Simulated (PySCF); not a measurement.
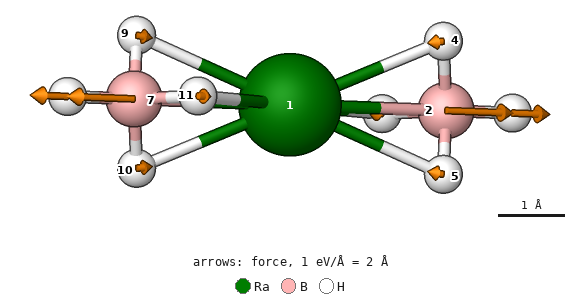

Starting geometry of RaB$_{2}$H$_{8}$ with the computed forces as orange arrows. Style: ball-and-stick. Shown at a tilt.

Computed with PySCF, RKS B3LYP, Ra CRENBL with ECP78, B def2-SVP, H def2-SVP; non-relativistic Hamiltonian with scalar-relativistic core potentials; density fitting.

Input file:
```
mol = gto.M(atom='''
Ra    -0.00000    -0.00000     0.00000
B     -0.00000     0.00000     2.81790
H     -0.00000     0.00000     4.01790
H      1.02084     0.58938     2.40200
H     -1.02084     0.58938     2.40200
H     -0.00000    -1.17876     2.40200
B      0.00000    -0.00000    -2.81790
H      0.00000    -0.00000    -4.01790
H      1.02084    -0.58938    -2.40200
H     -1.02084    -0.58938    -2.40200
H      0.00000     1.17876    -2.40200''',
    basis={'Ra': 'CRENBL', 'B': 'def2-SVP', 'H': 'def2-SVP'},
    ecp={'Ra': 'CRENBL'},
    charge=0, spin=0)
mf = dft.RKS(mol, xc='B3LYP')
mf.grids.atom_grid = (50, 194)  # f atoms: at least (60, 302), unpruned
mf = mf.density_fit()  # Ra AutoAux, B def2-universal-JKFIT, H def2-universal-JKFIT
mf.conv_tol = 1e-08; mf.max_cycle = 55
mf.kernel(dm0)
# quasi-Newton relaxation in Cartesian coordinates to a largest gradient under 0.00045 Eh/bohr, steps kept in the point group
```

Run as
```bash
OMP_NUM_THREADS=2 python run.py
```

> Is this structure relaxed? If not, where do the atoms go?

It isn't relaxed: the largest force vector, on B atoms, is 0.62 eV/Å. The final displacements follow the starting forces only in part (cosine between the two patterns 0.66). After 7 geometry steps the energy has fallen by 6.89 kJ/mol. The largest force component goes from 0.62 to 0.0021 eV/Å. The largest moves after the best rigid fit, 0.10 Å, are those of H3 and H8. Largest moves by element: H 0.10 Å, B 0.09 Å. Ra stays in place. Among the contacts that change: Ra1–B2 2.818 → 2.906 Å, Ra1–H10 2.676 → 2.704 Å, B2–H3 1.200 → 1.212 Å, B2–H4 1.250 → 1.257 Å. Among the angles between lasting bonds that change: Ra1–H11–B7 83.3° → 86.2°, H4–B2–H5 109.5° → 107.0°, H3–B2–H4 109.4° → 111.8°. The run took 57 s on 2 threads of AMD EPYC 7R43 64-Core Processor (Zen 3), on a shared host, peak memory 1.4 GiB.
